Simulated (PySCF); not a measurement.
```xyz
2

As    0.0000    0.0000   -0.0203
H     0.0000    0.0000    1.5117
```

Method: PBE0/6-311G(d,p), non-relativistic, at a bond length of 1.532 Å in PySCF.

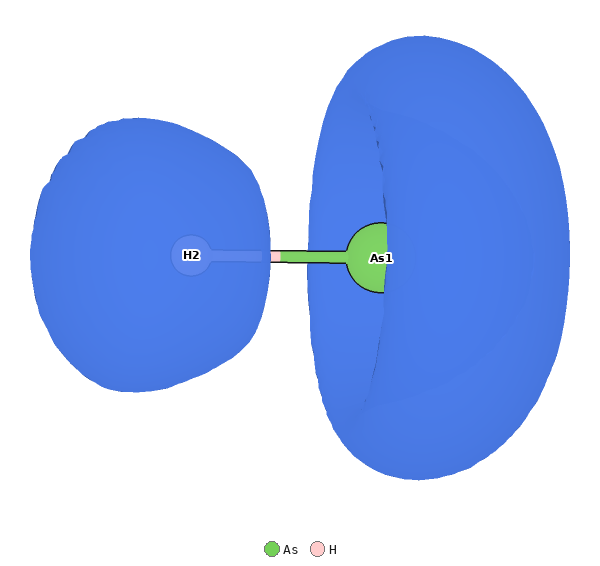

AsH (triplet). Isosurface of the ELF at 0.8 (blue), seen from one side. Only the valence region is drawn (cores and ρ < 0.01 e/Å³ removed).

> Describe the localisation domains.

At this value the surface marks out one region around a hydrogen nucleus and one ring or bowl of non-bonding electrons around As.

Values along some short contacts:
As–H (1.53 Å): the ELF climbs to about 1 towards the hydrogen, as it does in any bond to H.
